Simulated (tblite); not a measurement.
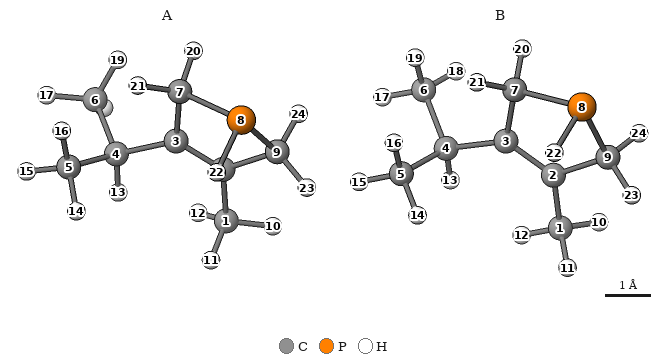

Two geometries of C8H15P, drawn at one scale. One is the start of a relaxation, the other its converged end. A ball-and-stick model, seen from a free direction.

All numbers below come from tblite, GFN2-xTB geometry optimisation, gas phase. 

Which of the two is the end point?

Answer. Structure B is the relaxed one. After 152 geometry steps the energy has fallen by 23.5 kcal/mol. The atom that moves furthest after the best rigid fit is H18 (1.06 Å). Largest moves by element: H 1.06 Å, P 0.38 Å, C 0.27 Å. Near-neighbour distances that change, for instance: C2–C3 1.266 → 1.331 Å, P8–H22 1.454 → 1.405 Å, P8–C9 1.901 → 1.859 Å, C5–H15 1.126 → 1.088 Å. Among the angles between lasting bonds that change: C7–P8–H22 104.5° → 94.0°, C9–P8–H22 103.0° → 94.0°, H23–C9–H24 115.6° → 107.2°. Groups turn about C4–C6 by about 45°, C1–C2 by about 30°.

Time and hardware: the GFN2-xTB geometry optimisation behind this (24 atoms in its input) took 1.4 s (wall time) on one thread of Arm Neoverse V1, with a peak memory of 0.18 GiB. The host was shared with other jobs.
